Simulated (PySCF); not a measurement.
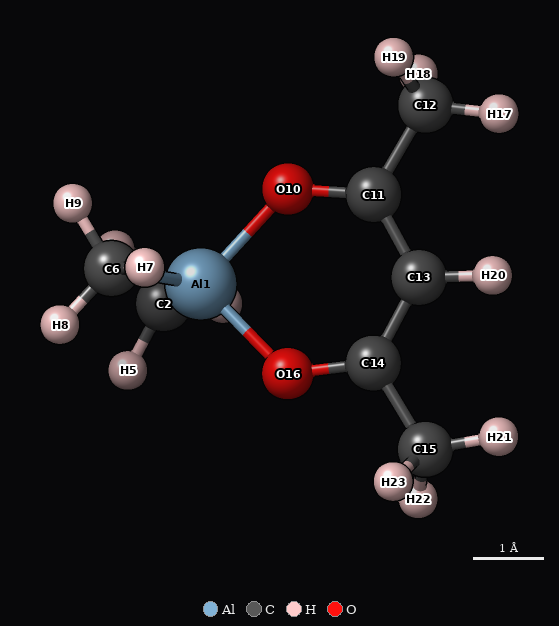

Figure 1. The input geometry of run A (ball-and-stick view, seen at a tilt; atoms are numbered from 1 in the order of the input). Sticks mark near contacts. Bond lengths as drawn: Al–C 1.96 Å, Al–O 1.87 Å, C–C 1.40 to 1.50 Å, C–H 1.09 to 1.10 Å and C–O 1.27 Å.

# Two runs on C$_{7}$H$_{13}$AlO$_{2}$

System: C$_{7}$H$_{13}$AlO$_{2}$ (AlMe2(acac)).
Method of run A: GIAO B3LYP/pcSseg-1 Al:pcSseg-2 NMR shielding, non-relativistic, gas phase (PySCF 2.14.0).

The geometry comes from this level: PBE0-D3(BJ)/def2-SVP. Text and figures count atoms from 1; the logs count them from 0 in places.

Input, run A:
```
{"job": {"kind": "nmr", "xc": "B3LYP", "basis": {"default": "pcSseg-1", "Al": "pcSseg-2"}, "pop": false}, "charge": 0, "multiplicity": 1}
Al     1.206101    -0.019740     0.853958
C      0.962315    -0.060585     2.796787
H     -0.096168     0.043923     3.089107
H      1.520438     0.748498     3.298258
H      1.326002    -1.009160     3.228183
C      2.973500    -0.011128     0.010838
H      2.917551    -0.120680    -1.085326
H      3.613313    -0.827463     0.387361
H      3.512190     0.930431     0.214969
O      0.168816     1.347187     0.120918
C     -0.870703     1.247864    -0.607834
C     -1.488098     2.542143    -1.032630
C     -1.430379     0.025127    -1.008581
C     -0.888156    -1.217454    -0.643382
C     -1.527190    -2.489461    -1.103061
O      0.150549    -1.352840     0.079092
H     -2.380227     2.404440    -1.654971
H     -1.748857     3.124299    -0.135464
H     -0.738739     3.129930    -1.584860
H     -2.323276     0.040063    -1.631890
H     -2.415371    -2.320479    -1.723323
H     -1.799640    -3.089558    -0.221283
H     -0.786713    -3.075706    -1.668624
```

The first line tells a small driver script what to run in PySCF; the rest is the geometry in Å.

Launched with:
```bash
OMP_NUM_THREADS=2 python <driver script> task.json out
```

Hardware: 2 CPU threads, shared host.

Output (run A):
```
coarse grid: 19464 points
cycle   1  E = -667.2094603653  dE =  1.150e+00  |g| = 1.174e+00  |ddm| = 4.229e+00
cycle   2  E = -666.5685294352  dE =  6.409e-01  |g| = 2.149e+00  |ddm| = 2.731e+00
cycle   3  E = -667.4548966927  dE = -8.864e-01  |g| = 3.736e-01  |ddm| = 2.178e+00
cycle   4  E = -667.4868577544  dE = -3.196e-02  |g| = 6.948e-02  |ddm| = 3.760e-01
cycle   5  E = -667.4878363957  dE = -9.786e-04  |g| = 2.363e-02  |ddm| = 6.048e-02
cycle   6  E = -667.4879683558  dE = -1.320e-04  |g| = 4.625e-03  |ddm| = 2.144e-02
cycle   7  E = -667.4879730635  dE = -4.708e-06  |g| = 1.010e-03  |ddm| = 4.959e-03
final grid: 182600 points
cycle   8  E = -667.5806036052  dE = -3.980e-05  |g| = 8.123e-03  |ddm| = 2.537e-02
cycle   9  E = -667.5805897368  dE =  1.387e-05  |g| = 1.145e-02  |ddm| = 1.322e-02
cycle  10  E = -667.5806182124  dE = -2.848e-05  |g| = 2.271e-03  |ddm| = 8.834e-03
cycle  11  E = -667.5806192014  dE = -9.889e-07  |g| = 1.993e-04  |ddm| = 1.944e-03
cycle  12  E = -667.5806192086  dE = -7.234e-09  |g| = 1.078e-04  |ddm| = 2.650e-04
cycle  13  E = -667.5806192114  dE = -2.775e-09  |g| = 2.144e-05  |ddm| = 1.128e-04
cycle  14  E = -667.5806192115  dE = -1.132e-10  |g| = 7.089e-06  |ddm| = 3.167e-05
converged SCF energy = -667.5806192115

GIAO shielding tensors (ppm)
atom      isotropic    diamagn.    paramagn.     s11        s22        s33       span
  0 Al     404.690     799.653    -394.963    334.548    345.859    533.662    199.114
  1 C      192.042     251.805     -59.763    189.548    191.668    194.910      5.362
  2 H       32.246      33.032      -0.785     28.100     30.206     38.433     10.333
  3 H       32.124      30.189       1.935     28.341     29.201     38.830     10.489
  4 H       32.152      30.525       1.628     28.442     29.238     38.777     10.335
  5 C      192.079     251.734     -59.654    189.541    191.906    194.792      5.251
  6 H       32.238      32.955      -0.717     28.102     30.151     38.460     10.359
  7 H       32.111      30.140       1.971     28.313     29.206     38.815     10.501
  8 H       32.142      30.517       1.625     28.422     29.244     38.760     10.338
  9 O       16.746     404.301    -387.555   -171.698   -114.793    336.729    508.427
 10 C      -20.154     250.869    -271.023   -117.254    -46.798    103.590    220.844
 11 C      150.724     249.579     -98.854    130.765    138.511    182.897     52.132
 12 C       73.729     264.758    -191.029    -29.481    123.974    126.693    156.174
 13 C      -20.281     250.882    -271.163   -117.257    -47.170    103.586    220.843
 14 C      150.684     249.606     -98.922    130.705    138.459    182.889     52.184
 15 O       15.189     404.351    -389.162   -174.994   -116.360    336.920    511.914
 16 H       29.710      29.220       0.490     25.829     29.329     33.972      8.144
 17 H       29.208      28.748       0.460     25.868     27.988     33.769      7.901
 18 H       29.202      28.734       0.468     25.861     27.977     33.768      7.907
 19 H       26.085      35.948      -9.862     23.513     23.779     30.965      7.452
 20 H       29.707      29.230       0.477     25.830     29.329     33.962      8.132
 21 H       29.204      28.765       0.439     25.860     27.995     33.757      7.896
 22 H       29.205      28.729       0.476     25.870     27.974     33.772      7.902
```

The input of run B differs as follows (lines with − go, lines with + come):
```diff
-"xc": "B3LYP"
+"xc": "PBE"
```

What does this change do to the results?

The total energies belong to different methods, so their difference says nothing on which is more stable or more accurate. The HOMO goes from −6.51 to −5.52 eV. The LUMO goes from −2.06 to −2.71 eV. The dipole moment goes from 4.48 to 4.16 D. Of all shieldings, the largest change is that of C11 and C14, by +8.3 ppm. The functional changes from B3LYP to PBE. Exact exchange removes part of the self-interaction error of semilocal functionals, which pushes filled and empty levels apart. The SCF takes 16 iterations against 14.

Output (run B):
```
coarse grid: 19464 points
cycle   1  E = -666.4206537918  dE =  1.009e+00  |g| = 1.290e+00  |ddm| = 4.298e+00
cycle   2  E = -665.0564248823  dE =  1.364e+00  |g| = 2.817e+00  |ddm| = 3.775e+00
cycle   3  E = -666.6700402661  dE = -1.614e+00  |g| = 6.555e-01  |ddm| = 3.281e+00
cycle   4  E = -666.7714067456  dE = -1.014e-01  |g| = 1.166e-01  |ddm| = 6.914e-01
cycle   5  E = -666.7736909199  dE = -2.284e-03  |g| = 5.905e-02  |ddm| = 1.209e-01
cycle   6  E = -666.7745149720  dE = -8.241e-04  |g| = 1.321e-02  |ddm| = 5.343e-02
cycle   7  E = -666.7745566455  dE = -4.167e-05  |g| = 4.014e-03  |ddm| = 1.617e-02
cycle   8  E = -666.7745599159  dE = -3.270e-06  |g| = 1.282e-03  |ddm| = 4.309e-03
final grid: 182600 points
cycle   9  E = -666.8772581329  dE =  1.543e-05  |g| = 2.497e-02  |ddm| = 4.059e-02
cycle  10  E = -666.8766497237  dE =  6.084e-04  |g| = 6.045e-02  |ddm| = 6.199e-02
cycle  11  E = -666.8773714758  dE = -7.218e-04  |g| = 8.105e-03  |ddm| = 5.095e-02
cycle  12  E = -666.8773868265  dE = -1.535e-05  |g| = 9.854e-04  |ddm| = 7.805e-03
cycle  13  E = -666.8773869647  dE = -1.382e-07  |g| = 6.489e-04  |ddm| = 1.401e-03
cycle  14  E = -666.8773870558  dE = -9.112e-08  |g| = 1.938e-04  |ddm| = 7.322e-04
cycle  15  E = -666.8773870645  dE = -8.752e-09  |g| = 3.591e-05  |ddm| = 2.104e-04
cycle  16  E = -666.8773870649  dE = -3.488e-10  |g| = 9.852e-06  |ddm| = 5.228e-05
converged SCF energy = -666.8773870649

GIAO shielding tensors (ppm)
atom      isotropic    diamagn.    paramagn.     s11        s22        s33       span
  0 Al     396.570     800.408    -403.838    324.468    339.320    525.921    201.453
  1 C      192.905     252.619     -59.715    190.890    191.846    195.978      5.088
  2 H       31.993      32.793      -0.800     27.835     29.939     38.205     10.370
  3 H       31.930      30.046       1.884     28.121     29.031     38.638     10.517
  4 H       31.965      30.373       1.592     28.245     29.063     38.587     10.342
  5 C      192.954     252.553     -59.599    190.902    192.085    195.874      4.972
  6 H       31.988      32.719      -0.731     27.840     29.887     38.238     10.399
  7 H       31.916      30.000       1.916     28.093     29.035     38.621     10.528
  8 H       31.954      30.365       1.589     28.226     29.067     38.569     10.343
  9 O       10.746     403.198    -392.451   -187.579   -112.330    332.147    519.725
 10 C      -11.866     251.356    -263.222   -100.481    -36.872    101.755    202.235
 11 C      151.527     250.814     -99.287    131.740    138.848    183.993     52.252
 12 C       73.826     264.432    -190.607    -25.969    121.016    126.430    152.399
 13 C      -11.976     251.370    -263.346   -100.493    -37.185    101.750    202.243
 14 C      151.489     250.839     -99.351    131.682    138.799    183.984     52.302
 15 O        9.331     403.245    -393.915   -190.622   -113.692    332.305    522.927
 16 H       29.542      29.328       0.214     25.765     29.131     33.731      7.966
 17 H       29.078      28.754       0.324     25.854     27.800     33.580      7.726
 18 H       29.071      28.740       0.331     25.846     27.790     33.579      7.733
 19 H       25.771      35.972     -10.202     22.978     23.652     30.683      7.705
 20 H       29.539      29.338       0.201     25.766     29.130     33.721      7.955
 21 H       29.073      28.770       0.303     25.845     27.808     33.567      7.723
 22 H       29.075      28.735       0.340     25.856     27.786     33.583      7.727
```

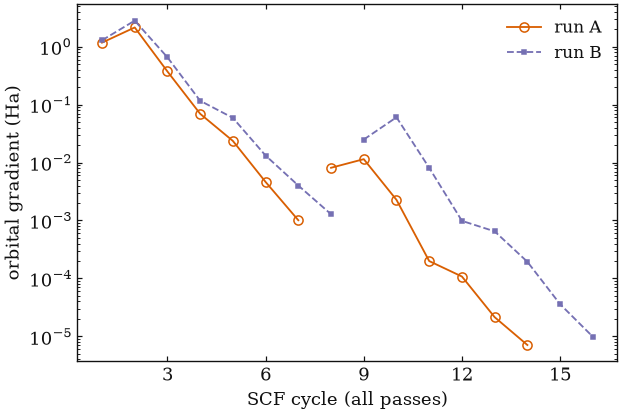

Figure 2. Convergence of the two runs: orbital gradient against the SCF cycle. A break in a curve parts two SCF passes (coarse and final grid). Run A takes 14 cycles in all, and run B takes 16.

The two runs side by side:

```tsv
quantity	run A	run B
outcome	converged	converged
total energy (hartree)	−667.580619	−666.877387
HOMO (eV)	−6.51	−5.52
LUMO (eV)	−2.06	−2.71
dipole moment (D)	4.48	4.16
shielding of Al1 (ppm)	404.7	396.6
shielding of C2 (ppm)	192.0	192.9
shielding of C6 (ppm)	192.1	193.0
shielding of O10 (ppm)	16.7	10.7
shielding of C11 (ppm)	−20.2	−11.9
shielding of C14 (ppm)	−20.3	−12.0
shielding of O16 (ppm)	15.2	9.3
SCF iterations	14	16
basis functions	261	261
wall time (shared host)	26 s	36 s
```

Hardware for the timed runs behind this: 2 threads of Intel Xeon 6975P-C. The machines were shared with other jobs.
